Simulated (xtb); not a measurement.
# C2H8AsBO (SMILES [BH3-][AsH2+]CC=O) at GFN1-xTB

What is the vertical ionisation energy of C2H8AsBO at GFN1-xTB? 

The results are computed with xtb 6.7.1.

19 further runs of the same task are left out: 19 set aside as unsound or not needed.

**1. The structure to begin with**

The species is C2H8AsBO (13 atoms), meant as a singlet with charge 0. As SMILES, `[BH3-][AsH2+]CC=O`. Geometry: a GFN2-xTB relaxation, a rough one for these elements and not checked as a minimum. This is one conformer, not always the lowest.

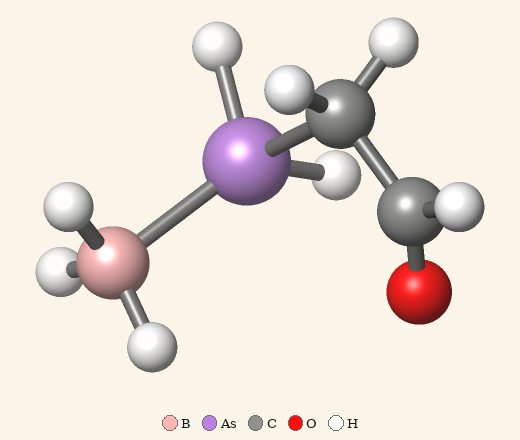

Viewed from a chosen angle; boron pink, arsenic purple, carbon grey, oxygen red, hydrogen white.

**2. Energy and gradient at GFN1-xTB**

Input file geom.xyz:

```xyz
13

B     -1.93437000     0.69354000     0.57098000
As     0.07554000     0.38410000     0.89816000
C      0.95739000    -0.94279000    -0.26786000
C      1.17365000    -0.26450000    -1.57658000
O      1.02617000     0.91828000    -1.71651000
H     -2.30868000     1.40019000     1.44911000
H     -2.32707000    -0.43463000     0.64985000
H     -2.01267000     1.16098000    -0.51725000
H      0.41847000    -0.26933000     2.19675000
H      1.18721000     1.36374000     1.00473000
H      1.92125000    -1.26879000     0.13356000
H      0.33690000    -1.83617000    -0.40017000
H      1.48622000    -0.90462000    -2.42479000
```

Run with:

```console
xtb geom.xyz --grad --gfn 1 | tee out.txt
```

The log of the run:

```text
* xtb version 6.7.1
[...]
          :  # basis functions                  42          :
[...]
          :  # electrons                        30          :
[...]
          :  Hamiltonian                  GFN1-xTB          :
[...]
          :  net charge                          0          :
          :  unpaired electrons                  0          :
[...]
   *** convergence criteria satisfied after 11 iterations ***
[...]
         ::                     SUMMARY                     ::
         :::::::::::::::::::::::::::::::::::::::::::::::::::::
         :: total energy             -16.943155802112 Eh    ::
         :: gradient norm              0.021533117140 Eh/a0 ::
         :: HOMO-LUMO gap              3.552986109486 eV    ::
         ::.................................................::
         :: SCC energy               -17.100716027693 Eh    ::
         :: -> electrostatic           0.053229386880 Eh    ::
         :: repulsion energy           0.162322506455 Eh    ::
         :: dispersion energy         -0.004762280873 Eh    ::
         :: halogen bond corr.         0.000000000000 Eh    ::
         :: add. restraining           0.000000000000 Eh    ::
         :: total charge              -0.000000000000 e     ::
         :::::::::::::::::::::::::::::::::::::::::::::::::::::
[...]
        15        2.0000           -0.4362723             -11.8716 (HOMO)
        16                         -0.3057025              -8.3186 (LUMO)
[...]
     #   Z sym  total        # sym  WBO       # sym  WBO       # sym  WBO
 ---------------------------------------------------------------------------
     1   5 B    3.601 --     6 H    0.901     8 H    0.897     7 H    0.871
                             2 As   0.796
     2  33 As   3.886 --     9 H    0.926    10 H    0.900     3 C    0.886
                             1 B    0.796     5 O    0.117     7 H    0.108
     3   6 C    3.991 --     4 C    1.035    12 H    0.961    11 H    0.952
                             2 As   0.886
     4   6 C    3.830 --     5 O    1.828     3 C    1.035    13 H    0.943
     5   8 O    2.090 --     4 C    1.828     2 As   0.117
     6   1 H    0.992 --     1 B    0.901
     7   1 H    0.993 --     1 B    0.871     2 As   0.108
     8   1 H    0.994 --     1 B    0.897
     9   1 H    1.000 --     2 As   0.926
    10   1 H    1.001 --     2 As   0.900
[...]
          | TOTAL ENERGY              -16.943155802112 Eh   |
          | GRADIENT NORM               0.021533117140 Eh/α |
          | HOMO-LUMO GAP               3.552986109486 eV   |
           -------------------------------------------------
[...]
```

Standard error:

```text
normal termination of xtb
```

Wall time 0.034 s (1 thread of AMD EPYC 9R14 (Zen 4), shared host).

**3. The doublet cation**

Input file in.coord:

```
$coord angs
    -1.9343700     0.6935400     0.5709800  B
     0.0755400     0.3841000     0.8981600  As
     0.9573900    -0.9427900    -0.2678600  C
     1.1736500    -0.2645000    -1.5765800  C
     1.0261700     0.9182800    -1.7165100  O
    -2.3086800     1.4001900     1.4491100  H
    -2.3270700    -0.4346300     0.6498500  H
    -2.0126700     1.1609800    -0.5172500  H
     0.4184700    -0.2693300     2.1967500  H
     1.1872100     1.3637400     1.0047300  H
     1.9212500    -1.2687900     0.1335600  H
     0.3369000    -1.8361700    -0.4001700  H
     1.4862200    -0.9046200    -2.4247900  H
$end
```

Run with:

```console
xtb -c 1 --uhf 1 --gfn 1 --grad -- in.coord > in.out 2> xtb.err
```

The log of the run:

```text
* xtb version 6.7.1
[...]
          :  # basis functions                  42          :
[...]
          :  # electrons                        29          :
[...]
          :  Hamiltonian                  GFN1-xTB          :
[...]
          :  net charge                          1          :
          :  unpaired electrons                  1          :
[...]
   *** convergence criteria satisfied after 20 iterations ***
[...]
         ::                     SUMMARY                     ::
         :::::::::::::::::::::::::::::::::::::::::::::::::::::
         :: total energy             -16.397388283749 Eh    ::
         :: gradient norm              0.046594725684 Eh/a0 ::
         :: HOMO-LUMO gap              4.163445371485 eV    ::
         ::.................................................::
         :: SCC energy               -16.554948509331 Eh    ::
         :: -> electrostatic           0.146040215075 Eh    ::
         :: repulsion energy           0.162322506455 Eh    ::
         :: dispersion energy         -0.004762280873 Eh    ::
         :: halogen bond corr.         0.000000000000 Eh    ::
         :: add. restraining           0.000000000000 Eh    ::
         :: total charge               1.000000000000 e     ::
         :::::::::::::::::::::::::::::::::::::::::::::::::::::
[...]
        15        1.2536           -0.6502781             -17.6950 (HOMO)
        16                         -0.4972743             -13.5315 (LUMO)
[...]
     #   Z sym  total        # sym  WBO       # sym  WBO       # sym  WBO
 ---------------------------------------------------------------------------
     1   5 B    3.298 --     2 As   0.806     7 H    0.784     8 H    0.769
                             6 H    0.720
     2  33 As   3.744 --     9 H    0.899    10 H    0.873     3 C    0.829
                             1 B    0.806     5 O    0.126
     3   6 C    3.909 --     4 C    1.001    12 H    0.949    11 H    0.935
                             2 As   0.829
     4   6 C    3.792 --     5 O    1.854     3 C    1.001    13 H    0.875
     5   8 O    2.182 --     4 C    1.854     2 As   0.126
     6   1 H    0.869 --     1 B    0.720
     7   1 H    0.877 --     1 B    0.784
     8   1 H    0.880 --     1 B    0.769
     9   1 H    0.974 --     2 As   0.899
    10   1 H    0.971 --     2 As   0.873
[...]
          | TOTAL ENERGY              -16.397388283749 Eh   |
          | GRADIENT NORM               0.046594725684 Eh/α |
          | HOMO-LUMO GAP               4.163445371485 eV   |
           -------------------------------------------------
[...]
```

Standard error:

```text
normal termination of xtb
```

Wall time 0.047 s (1 thread of AMD EPYC 9R14 (Zen 4), shared host).

**4. Outcome**

Level: GFN1-xTB.

| quantity | value |
| --- | --- |
| singlet C2H8AsBO: total energy | -16.94316 Eh |
| singlet C2H8AsBO: dipole moment | 6.51 D |
| singlet C2H8AsBO: HOMO energy | -11.87 eV |
| singlet C2H8AsBO: LUMO energy | -8.32 eV |
| singlet C2H8AsBO: HOMO–LUMO gap | 3.55 eV |
| singlet C2H8AsBO: dispersion energy | -12.50 kJ/mol |
| singlet C2H8AsBO: largest force on an atom | 0.566 eV/Å |
| doublet cation: total energy | -16.39739 Eh |
| doublet cation: HOMO energy (partly filled) | -17.70 eV |
| doublet cation: LUMO energy | -13.53 eV |
| doublet cation: dispersion energy | -12.50 kJ/mol |
| doublet cation: largest force on an atom | 1.269 eV/Å |
| vertical ionisation energy (to the doublet cation) | 14.851 eV |

In words: Removing an electron at fixed nuclei costs 14.85 eV (342 kcal/mol). The largest force (singlet C2H8AsBO) is 0.57 eV/Å: the shape isn't a stationary point for this species at this level. No empirical shift is applied, and without it xTB methods put this difference several eV too high. Mulliken charges (doublet cation) run from -0.36 on O5 to +0.42 on C4.
